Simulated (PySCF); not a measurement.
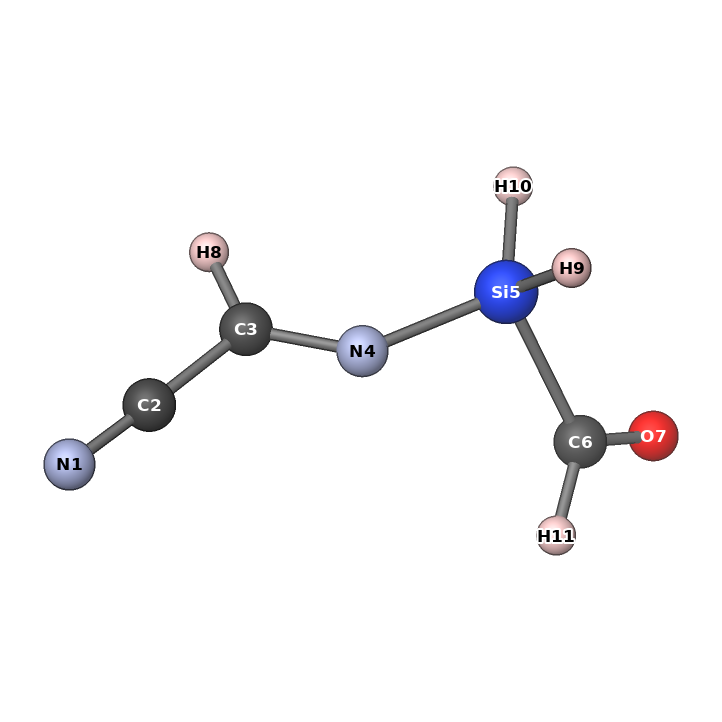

The geometry was computed by an optimisation with GFN2-xTB. No frequency run is at hand to confirm it as a minimum. Properties computed with B3LYP/pcJ-1 indirect spin-spin coupling, non-relativistic, gas phase (PySCF 2.14.0). Isotopes: 13C, 1H, 15N, 17O, 29Si.

Give the spin–spin coupling constants of these pairs, with the number of bonds between them: Si5/H9, Si5/C6, C3/Si5, N4/H8, Si5/H11.

```json
{"pair": "Si5, H9", "bonds apart": "1", "J (Hz)": "−241.4"}
{"pair": "Si5, C6", "bonds apart": "1", "J (Hz)": "−75.4"}
{"pair": "C3, Si5", "bonds apart": "2", "J (Hz)": "−1.0"}
{"pair": "N4, H8", "bonds apart": "2", "J (Hz)": "1.3"}
{"pair": "Si5, H11", "bonds apart": "2", "J (Hz)": "−53.9"}
```

The geometry is semi-empirical. Around Si such bond lengths and angles can be off by a tenth of an ångström or more and by several degrees, and values that hang on the shape move with them.

The B3LYP/pcJ-1 indirect spin-spin coupling run behind this (11 atoms in its input) needed 54 s on one thread of Arm Neoverse V1, with a peak memory of 0.97 GiB. The host was shared with other jobs, which can slow a run.
